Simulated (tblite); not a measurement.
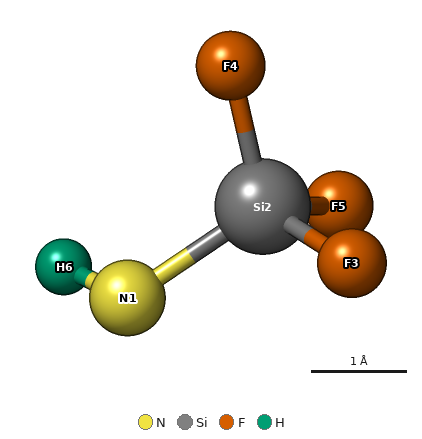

The structure as given in the input (ball-and-stick view, seen at a tilt; atoms are numbered from 1 in the order of the input).

Run report: SiNHF$_{3}$, geometry relaxation (part 1 of 2)

System: SiNHF$_{3}$, multiplicity 2, SMILES [NH][Si](F)(F)F.
Method: GFN1-xTB, U-SCC (tblite 0.8.0).

The geometry comes from this level: PBE0-D4/def2-TZVP.

Log:
```
step      energy/Eh       max grad     grad norm
   0    -21.177470379    7.215e-03    1.694e-02
   1    -21.177703940    6.613e-03    1.196e-02
   2    -21.178043714    7.938e-03    1.255e-02
   3    -21.178402858    9.387e-03    1.675e-02
   4    -21.178977147    1.018e-02    1.872e-02
   5    -21.179591901    7.948e-03    1.795e-02
   6    -21.179852310    6.697e-03    1.223e-02
   7    -21.180121845    5.591e-03    1.083e-02
   8    -21.180291836    5.402e-03    1.245e-02
   9    -21.180559761    6.943e-03    1.272e-02
  10    -21.180837874    5.881e-03    1.214e-02
  11    -21.180945191    3.526e-03    7.318e-03
  12    -21.181024570    2.933e-03    6.544e-03
  13    -21.181059162    1.675e-03    3.397e-03
  14    -21.181074588    1.604e-03    3.173e-03
  15    -21.181099333    2.507e-03    3.899e-03
  16    -21.181135264    2.816e-03    4.921e-03
  17    -21.181163554    2.515e-03    4.192e-03
  18    -21.181178576    1.410e-03    2.018e-03
  19    -21.181182376    4.524e-04    9.879e-04
  20    -21.181183771    6.148e-04    1.008e-03
  21    -21.181185939    7.085e-04    1.204e-03
  22    -21.181188883    6.039e-04    1.258e-03
  23    -21.181191149    4.689e-04    9.112e-04
  24    -21.181192269    3.588e-04    6.197e-04
  25    -21.181192931    4.127e-04    7.000e-04
  26    -21.181194110    6.085e-04    1.038e-03
  27    -21.181204573    2.316e-03    4.087e-03
  28    -21.181226450    5.577e-03    9.058e-03
  29    -21.181235315    7.437e-03    1.184e-02
  30    -21.181246318    8.971e-03    1.419e-02
  31    -21.181266575    9.694e-03    1.534e-02
  32    -21.181304648    1.015e-02    1.613e-02
  33    -21.181374386    1.022e-02    1.648e-02
  34    -21.181493357    9.383e-03    1.563e-02
  35    -21.181664796    6.171e-03    1.198e-02
  36    -21.181787152    3.414e-03    7.223e-03
  37    -21.181805786    3.828e-03    7.652e-03
  38    -21.181840439    3.305e-03    6.312e-03
  39    -21.181897881    2.440e-03    4.206e-03
  40    -21.181944752    4.013e-03    5.859e-03
  41    -21.181958802    3.544e-03    5.064e-03
  42    -21.181984682    3.064e-03    4.318e-03
  43    -21.182029293    2.317e-03    3.333e-03
  44    -21.182092048    1.542e-03    2.855e-03
  45    -21.182125049    1.115e-03    2.560e-03
  46    -21.182152000    1.138e-03    2.117e-03
  47    -21.182170456    1.057e-03    2.026e-03
  48    -21.182179237    1.370e-03    2.991e-03
  49    -21.182186959    9.181e-04    1.864e-03
  50    -21.182200709    1.117e-03    2.408e-03
  51    -21.182225438    1.614e-03    2.992e-03
  52    -21.182264968    1.623e-03    2.844e-03
  53    -21.182288476    6.585e-04    1.095e-03
  54    -21.182289723    6.015e-04    1.034e-03
  55    -21.182290443    1.285e-04    2.477e-04
  56    -21.182290492    3.975e-05    6.038e-05
  57    -21.182290499    1.490e-05    2.984e-05
converged: True - Optimization terminated successfully.
final geometry (angstrom)
N     -0.662774     0.621383     0.875446
Si     0.252800    -0.137937    -0.323279
F     -0.247012     0.420994    -1.708276
F      0.238588    -1.716779    -0.431627
F      1.751284     0.292393    -0.100173
H     -1.290787     0.456145     1.641710
Energy: -576.39948312 eV
  MO   occupation   energy/eV
  12     1.0000     -14.6145
  13     1.0000     -14.5514
  14     1.0000     -14.5008
  15     1.0000     -12.9472
  16     1.0000     -12.7081
  17     0.0000      -3.7729
  18     0.0000      -1.8790
  19     0.0000      -1.5527
  20     0.0000      -1.2812
dipole: 2.6876 D, components -1.6892 -0.2280 2.0779
Charges: N1=-0.2777 Si2=+0.6670 F3=-0.2015 F4=-0.2148 F5=-0.2015 H6=+0.2285
```

Trajectory as extended XYZ (Å, eV, eV/Å), 58 frames, from step=0 to step=57:
```
6
Properties=species:S:1:pos:R:3:forces:R:3 step=0 energy=-576.26833
N    -0.9745    0.6046    0.7139    0.2973  -0.2928   0.3478
Si    0.1936   -0.0896   -0.3461   -0.2001   0.1665  -0.0933
F    -0.0871    0.3876   -1.8126   -0.0304   0.0444  -0.1139
F     0.1231   -1.6614   -0.3302    0.0433  -0.2524  -0.0580
F     1.6523    0.3596    0.0356    0.2608   0.0357  -0.0055
H    -0.8653    0.3354    1.6932   -0.3710   0.2986  -0.0771
6
Properties=species:S:1:pos:R:3:forces:R:3 step=1 energy=-576.27468
N    -0.9714    0.6016    0.7175    0.2426  -0.2084   0.1235
Si    0.1915   -0.0879   -0.3471   -0.0546   0.0514  -0.0602
F    -0.0874    0.3881   -1.8138   -0.0368   0.0478  -0.1060
F     0.1235   -1.6640   -0.3308    0.0450  -0.1280  -0.0647
F     1.6550    0.3600    0.0355    0.1439   0.0047  -0.0403
H    -0.8691    0.3385    1.6924   -0.3400   0.2323   0.1477
6
Properties=species:S:1:pos:R:3:forces:R:3 step=2 energy=-576.28393
N    -0.9633    0.5943    0.7230    0.1287  -0.0737  -0.1260
Si    0.1888   -0.0854   -0.3492    0.2078  -0.1474  -0.0533
F    -0.0886    0.3896   -1.8172   -0.0397   0.0391  -0.0459
F     0.1250   -1.6690   -0.3328    0.0475   0.0794  -0.0804
F     1.6604    0.3603    0.0345   -0.0498  -0.0453  -0.1026
H    -0.8803    0.3464    1.6956   -0.2945   0.1481   0.4082
6
Properties=species:S:1:pos:R:3:forces:R:3 step=3 energy=-576.29370
N    -0.9520    0.5847    0.7284    0.0319   0.0173  -0.2134
Si    0.1885   -0.0846   -0.3527    0.4006  -0.2929  -0.0529
F    -0.0904    0.3918   -1.8217   -0.0357   0.0203   0.0405
F     0.1273   -1.6737   -0.3363    0.0499   0.2290  -0.1008
F     1.6661    0.3602    0.0318   -0.1879  -0.0800  -0.1562
H    -0.8974    0.3578    1.7044   -0.2587   0.1064   0.4827
6
Properties=species:S:1:pos:R:3:forces:R:3 step=4 energy=-576.30933
N    -0.9324    0.5682    0.7369   -0.0580   0.0730  -0.1416
Si    0.1923   -0.0863   -0.3596    0.5236  -0.3930  -0.0139
F    -0.0939    0.3957   -1.8284   -0.0237  -0.0126   0.1700
F     0.1319   -1.6795   -0.3436    0.0539   0.3416  -0.1338
F     1.6740    0.3590    0.0255   -0.2886  -0.1042  -0.2134
H    -0.9298    0.3791    1.7230   -0.2073   0.0952   0.3326
6
Properties=species:S:1:pos:R:3:forces:R:3 step=5 energy=-576.32606
N    -0.9000    0.5406    0.7523   -0.1254   0.0561   0.2240
Si    0.2044   -0.0935   -0.3711    0.4087  -0.3313   0.1235
F    -0.0999    0.4019   -1.8367    0.0032  -0.0641   0.3380
F     0.1403   -1.6857   -0.3578    0.0597   0.3303  -0.1782
F     1.6844    0.3559    0.0119   -0.2696  -0.0969  -0.2533
H    -0.9872    0.4169    1.7551   -0.0766   0.1060  -0.2540
6
Properties=species:S:1:pos:R:3:forces:R:3 step=6 energy=-576.33314
N    -0.8942    0.5351    0.7581   -0.0454   0.0249   0.0655
Si    0.2109   -0.0983   -0.3722    0.1481  -0.1493   0.2013
F    -0.1012    0.4026   -1.8351    0.0051  -0.0669   0.3443
F     0.1428   -1.6838   -0.3626    0.0584   0.1623  -0.1779
F     1.6840    0.3543    0.0065   -0.1106  -0.0541  -0.2144
H    -1.0003    0.4262    1.7591   -0.0556   0.0831  -0.2188
6
Properties=species:S:1:pos:R:3:forces:R:3 step=7 energy=-576.34048
N    -0.8883    0.5296    0.7638    0.0374  -0.0008  -0.1324
Si    0.2189   -0.1049   -0.3694   -0.1880   0.0960   0.2394
F    -0.1024    0.4022   -1.8276   -0.0094  -0.0460   0.2875
F     0.1464   -1.6799   -0.3709    0.0506  -0.1283  -0.1598
F     1.6826    0.3519   -0.0028    0.1603   0.0214  -0.1295
H    -1.0151    0.4372    1.7606   -0.0510   0.0578  -0.1052
6
Properties=species:S:1:pos:R:3:forces:R:3 step=8 energy=-576.34510
N    -0.8816    0.5240    0.7671    0.0158   0.0027  -0.0620
Si    0.2231   -0.1088   -0.3658   -0.2776   0.1663   0.2223
F    -0.1039    0.4019   -1.8199   -0.0293  -0.0185   0.2174
F     0.1500   -1.6794   -0.3793    0.0445  -0.2577  -0.1391
F     1.6844    0.3503   -0.0115    0.2778   0.0544  -0.0790
H    -1.0299    0.4481    1.7631   -0.0311   0.0527  -0.1596
6
Properties=species:S:1:pos:R:3:forces:R:3 step=9 energy=-576.35239
N    -0.8744    0.5180    0.7708   -0.0337   0.0269   0.0135
Si    0.2267   -0.1132   -0.3570   -0.2649   0.1685   0.1578
F    -0.1062    0.4010   -1.8053   -0.0709   0.0377   0.0775
F     0.1554   -1.6806   -0.3927    0.0367  -0.3520  -0.0935
F     1.6891    0.3487   -0.0248    0.3570   0.0746  -0.0123
H    -1.0485    0.4623    1.7628   -0.0244   0.0442  -0.1430
6
Properties=species:S:1:pos:R:3:forces:R:3 step=10 energy=-576.35996
N    -0.8623    0.5078    0.7778   -0.1536   0.0710   0.2718
Si    0.2311   -0.1192   -0.3435   -0.0710   0.0479   0.0208
F    -0.1113    0.4010   -1.7841   -0.1222   0.1047  -0.0831
F     0.1645   -1.6870   -0.4146    0.0324  -0.3024  -0.0163
F     1.7011    0.3468   -0.0455    0.2955   0.0487   0.0516
H    -1.0810    0.4869    1.7638    0.0189   0.0301  -0.2449
6
Properties=species:S:1:pos:R:3:forces:R:3 step=11 energy=-576.36288
N    -0.8640    0.5089    0.7801   -0.0799   0.0660   0.0066
Si    0.2310   -0.1207   -0.3357    0.0591  -0.0376  -0.0447
F    -0.1140    0.4012   -1.7746   -0.1351   0.1209  -0.1199
F     0.1676   -1.6916   -0.4220    0.0333  -0.1813   0.0276
F     1.7073    0.3468   -0.0519    0.1736   0.0077   0.0659
H    -1.0857    0.4915    1.7579   -0.0510   0.0244   0.0645
6
Properties=species:S:1:pos:R:3:forces:R:3 step=12 energy=-576.36504
N    -0.8568    0.5023    0.7870   -0.0887   0.0459   0.1508
Si    0.2345   -0.1239   -0.3334    0.1336  -0.0852  -0.0863
F    -0.1192    0.4045   -1.7712   -0.1114   0.0883  -0.0417
F     0.1726   -1.6991   -0.4312    0.0383  -0.0132   0.0533
F     1.7172    0.3461   -0.0597    0.0115  -0.0447   0.0518
H    -1.1061    0.5062    1.7624    0.0167   0.0089  -0.1279
6
Properties=species:S:1:pos:R:3:forces:R:3 step=13 energy=-576.36598
N    -0.8588    0.5038    0.7877    0.0029   0.0103  -0.0303
Si    0.2352   -0.1240   -0.3357    0.0710  -0.0464  -0.0396
F    -0.1208    0.4062   -1.7743   -0.0861   0.0569   0.0274
F     0.1725   -1.7004   -0.4288    0.0408   0.0261   0.0410
F     1.7180    0.3460   -0.0570   -0.0228  -0.0539   0.0305
H    -1.1039    0.5046    1.7618   -0.0057   0.0070  -0.0290
6
Properties=species:S:1:pos:R:3:forces:R:3 step=14 energy=-576.36640
N    -0.8585    0.5036    0.7882    0.0393  -0.0074  -0.0825
Si    0.2366   -0.1249   -0.3366    0.0189  -0.0123  -0.0141
F    -0.1229    0.4078   -1.7743   -0.0716   0.0413   0.0530
F     0.1735   -1.7012   -0.4285    0.0413   0.0275   0.0348
F     1.7189    0.3451   -0.0566   -0.0225  -0.0531   0.0242
H    -1.1054    0.5057    1.7616   -0.0054   0.0040  -0.0155
6
Properties=species:S:1:pos:R:3:forces:R:3 step=15 energy=-576.36707
N    -0.8576    0.5032    0.7883    0.0758  -0.0256  -0.1289
Si    0.2390   -0.1267   -0.3371   -0.0495   0.0335   0.0122
F    -0.1274    0.4106   -1.7724   -0.0511   0.0229   0.0698
F     0.1761   -1.7023   -0.4285    0.0406   0.0169   0.0269
F     1.7205    0.3431   -0.0566   -0.0109  -0.0476   0.0192
H    -1.1085    0.5082    1.7601   -0.0049  -0.0001   0.0008
6
Properties=species:S:1:pos:R:3:forces:R:3 step=16 energy=-576.36805
N    -0.8556    0.5027    0.7869    0.0996  -0.0385  -0.1448
Si    0.2426   -0.1294   -0.3373   -0.1223   0.0833   0.0332
F    -0.1359    0.4158   -1.7671   -0.0196  -0.0009   0.0699
F     0.1812   -1.7041   -0.4286    0.0372  -0.0024   0.0152
F     1.7234    0.3388   -0.0567    0.0082  -0.0365   0.0130
H    -1.1135    0.5124    1.7566   -0.0030  -0.0050   0.0135
6
Properties=species:S:1:pos:R:3:forces:R:3 step=17 energy=-576.36882
N    -0.8537    0.5026    0.7840    0.0796  -0.0295  -0.0972
Si    0.2447   -0.1312   -0.3370   -0.1293   0.0883   0.0305
F    -0.1441    0.4206   -1.7611    0.0037  -0.0135   0.0416
F     0.1862   -1.7055   -0.4281    0.0317  -0.0124   0.0048
F     1.7258    0.3343   -0.0563    0.0166  -0.0261   0.0064
H    -1.1167    0.5154    1.7523   -0.0023  -0.0068   0.0139
6
Properties=species:S:1:pos:R:3:forces:R:3 step=18 energy=-576.36923
N    -0.8528    0.5030    0.7812    0.0315  -0.0049  -0.0204
Si    0.2444   -0.1311   -0.3367   -0.0725   0.0487   0.0134
F    -0.1484    0.4230   -1.7577    0.0096  -0.0111   0.0025
F     0.1891   -1.7059   -0.4270    0.0262  -0.0065  -0.0013
F     1.7266    0.3315   -0.0554    0.0087  -0.0211   0.0003
H    -1.1168    0.5157    1.7494   -0.0035  -0.0051   0.0056
6
Properties=species:S:1:pos:R:3:forces:R:3 step=19 energy=-576.36933
N    -0.8527    0.5034    0.7802    0.0017   0.0108   0.0208
Si    0.2432   -0.1303   -0.3368   -0.0232   0.0141   0.0014
F    -0.1485    0.4230   -1.7577    0.0051  -0.0048  -0.0139
F     0.1895   -1.7056   -0.4263    0.0233   0.0038  -0.0025
F     1.7263    0.3309   -0.0547   -0.0026  -0.0208  -0.0027
H    -1.1157    0.5148    1.7490   -0.0042  -0.0032  -0.0032
6
Properties=species:S:1:pos:R:3:forces:R:3 step=20 energy=-576.36937
N    -0.8526    0.5036    0.7803   -0.0075   0.0163   0.0316
Si    0.2424   -0.1297   -0.3369   -0.0026  -0.0005  -0.0034
F    -0.1481    0.4227   -1.7583    0.0019  -0.0023  -0.0152
F     0.1897   -1.7054   -0.4260    0.0212   0.0091  -0.0027
F     1.7260    0.3307   -0.0545   -0.0086  -0.0202  -0.0035
H    -1.1153    0.5144    1.7492   -0.0044  -0.0025  -0.0067
6
Properties=species:S:1:pos:R:3:forces:R:3 step=21 energy=-576.36943
N    -0.8522    0.5038    0.7810   -0.0133   0.0213   0.0364
Si    0.2414   -0.1291   -0.3371    0.0179  -0.0151  -0.0082
F    -0.1477    0.4225   -1.7592   -0.0018  -0.0006  -0.0122
F     0.1905   -1.7051   -0.4260    0.0168   0.0136  -0.0032
F     1.7256    0.3298   -0.0545   -0.0147  -0.0169  -0.0037
H    -1.1157    0.5143    1.7496   -0.0049  -0.0024  -0.0091
6
Properties=species:S:1:pos:R:3:forces:R:3 step=22 energy=-576.36951
N    -0.8510    0.5040    0.7824   -0.0113   0.0242   0.0307
Si    0.2404   -0.1285   -0.3374    0.0311  -0.0250  -0.0106
F    -0.1479    0.4225   -1.7599   -0.0051  -0.0004  -0.0050
F     0.1927   -1.7047   -0.4265    0.0084   0.0133  -0.0042
F     1.7255    0.3279   -0.0550   -0.0177  -0.0086  -0.0021
H    -1.1176    0.5150    1.7502   -0.0054  -0.0036  -0.0089
6
Properties=species:S:1:pos:R:3:forces:R:3 step=23 energy=-576.36957
N    -0.8496    0.5042    0.7841    0.0004   0.0223   0.0152
Si    0.2401   -0.1286   -0.3375    0.0241  -0.0211  -0.0075
F    -0.1490    0.4229   -1.7599   -0.0056  -0.0023   0.0014
F     0.1955   -1.7046   -0.4274    0.0004   0.0055  -0.0051
F     1.7257    0.3257   -0.0559   -0.0136   0.0015   0.0015
H    -1.1205    0.5165    1.7504   -0.0056  -0.0060  -0.0056
6
Properties=species:S:1:pos:R:3:forces:R:3 step=24 energy=-576.36960
N    -0.8484    0.5044    0.7851    0.0131   0.0185   0.0010
Si    0.2404   -0.1290   -0.3375    0.0073  -0.0100  -0.0022
F    -0.1502    0.4234   -1.7592   -0.0044  -0.0044   0.0034
F     0.1973   -1.7047   -0.4283   -0.0036  -0.0038  -0.0055
F     1.7260    0.3243   -0.0566   -0.0067   0.0080   0.0050
H    -1.1229    0.5179    1.7502   -0.0057  -0.0082  -0.0016
6
Properties=species:S:1:pos:R:3:forces:R:3 step=25 energy=-576.36962
N    -0.8477    0.5047    0.7856    0.0212   0.0162  -0.0069
Si    0.2407   -0.1295   -0.3373   -0.0053  -0.0016   0.0015
F    -0.1511    0.4237   -1.7586   -0.0033  -0.0058   0.0028
F     0.1982   -1.7049   -0.4289   -0.0047  -0.0098  -0.0056
F     1.7262    0.3237   -0.0570   -0.0019   0.0107   0.0072
H    -1.1242    0.5185    1.7500   -0.0060  -0.0097   0.0011
6
Properties=species:S:1:pos:R:3:forces:R:3 step=26 energy=-576.36965
N    -0.8465    0.5056    0.7862    0.0313   0.0145  -0.0152
Si    0.2410   -0.1300   -0.3372   -0.0201   0.0081   0.0059
F    -0.1521    0.4239   -1.7578   -0.0022  -0.0075   0.0013
F     0.1994   -1.7053   -0.4297   -0.0057  -0.0170  -0.0059
F     1.7263    0.3231   -0.0573    0.0034   0.0138   0.0100
H    -1.1260    0.5190    1.7496   -0.0067  -0.0120   0.0039
6
Properties=species:S:1:pos:R:3:forces:R:3 step=27 energy=-576.36994
N    -0.8359    0.5139    0.7910    0.1022   0.0095  -0.0566
Si    0.2427   -0.1345   -0.3364   -0.1191   0.0712   0.0336
F    -0.1602    0.4247   -1.7526    0.0022  -0.0207  -0.0066
F     0.2084   -1.7081   -0.4362   -0.0126  -0.0663  -0.0092
F     1.7264    0.3182   -0.0590    0.0378   0.0369   0.0319
H    -1.1392    0.5220    1.7470   -0.0106  -0.0306   0.0069
6
Properties=species:S:1:pos:R:3:forces:R:3 step=28 energy=-576.37053
N    -0.8170    0.5292    0.7996    0.2034  -0.0045  -0.0718
Si    0.2451   -0.1421   -0.3350   -0.2868   0.1807   0.0735
F    -0.1742    0.4260   -1.7439    0.0069  -0.0449  -0.0102
F     0.2246   -1.7129   -0.4475   -0.0242  -0.1434  -0.0129
F     1.7261    0.3095   -0.0617    0.1012   0.0742   0.0691
H    -1.1624    0.5266    1.7423   -0.0006  -0.0621  -0.0476
6
Properties=species:S:1:pos:R:3:forces:R:3 step=29 energy=-576.37077
N    -0.8061    0.5382    0.8046    0.2437  -0.0208  -0.0558
Si    0.2464   -0.1464   -0.3343   -0.3824   0.2454   0.0939
F    -0.1824    0.4267   -1.7388    0.0094  -0.0586  -0.0078
F     0.2339   -1.7157   -0.4540   -0.0316  -0.1825  -0.0127
F     1.7259    0.3044   -0.0631    0.1434   0.0940   0.0883
H    -1.1756    0.5290    1.7394    0.0176  -0.0774  -0.1059
6
Properties=species:S:1:pos:R:3:forces:R:3 step=30 energy=-576.37108
N    -0.7980    0.5470    0.8075    0.2813  -0.0410  -0.0706
Si    0.2474   -0.1501   -0.3335   -0.4613   0.3024   0.1139
F    -0.1890    0.4270   -1.7344    0.0118  -0.0677  -0.0113
F     0.2405   -1.7181   -0.4586   -0.0352  -0.2133  -0.0109
F     1.7252    0.3013   -0.0632    0.1828   0.1061   0.1004
H    -1.1840    0.5291    1.7359    0.0207  -0.0866  -0.1215
6
Properties=species:S:1:pos:R:3:forces:R:3 step=31 energy=-576.37163
N    -0.7930    0.5539    0.8088    0.3065  -0.0559  -0.0921
Si    0.2478   -0.1524   -0.3327   -0.4985   0.3338   0.1255
F    -0.1933    0.4268   -1.7313    0.0133  -0.0716  -0.0188
F     0.2440   -1.7199   -0.4613   -0.0357  -0.2240  -0.0076
F     1.7246    0.3000   -0.0626    0.2003   0.1082   0.1046
H    -1.1881    0.5278    1.7330    0.0140  -0.0905  -0.1117
6
Properties=species:S:1:pos:R:3:forces:R:3 step=32 energy=-576.37266
N    -0.7869    0.5625    0.8102    0.3257  -0.0736  -0.1065
Si    0.2479   -0.1550   -0.3318   -0.5217   0.3589   0.1353
F    -0.1982    0.4263   -1.7279    0.0141  -0.0740  -0.0287
F     0.2480   -1.7220   -0.4645   -0.0370  -0.2253  -0.0016
F     1.7239    0.2986   -0.0616    0.2113   0.1070   0.1060
H    -1.1925    0.5257    1.7294    0.0076  -0.0929  -0.1044
6
Properties=species:S:1:pos:R:3:forces:R:3 step=33 energy=-576.37456
N    -0.7793    0.5744    0.8115    0.3401  -0.0975  -0.1241
Si    0.2473   -0.1576   -0.3307   -0.5257   0.3768   0.1444
F    -0.2039    0.4251   -1.7241    0.0135  -0.0727  -0.0449
F     0.2521   -1.7246   -0.4679   -0.0386  -0.2151   0.0083
F     1.7225    0.2978   -0.0593    0.2160   0.1002   0.1022
H    -1.1965    0.5212    1.7244   -0.0053  -0.0917  -0.0860
```

The tblite run behind this (6 atoms in its input) needed 1.7 s of wall time on one thread of Intel Xeon at 2.7 GHz. The host was shared with other jobs, which can slow a run.
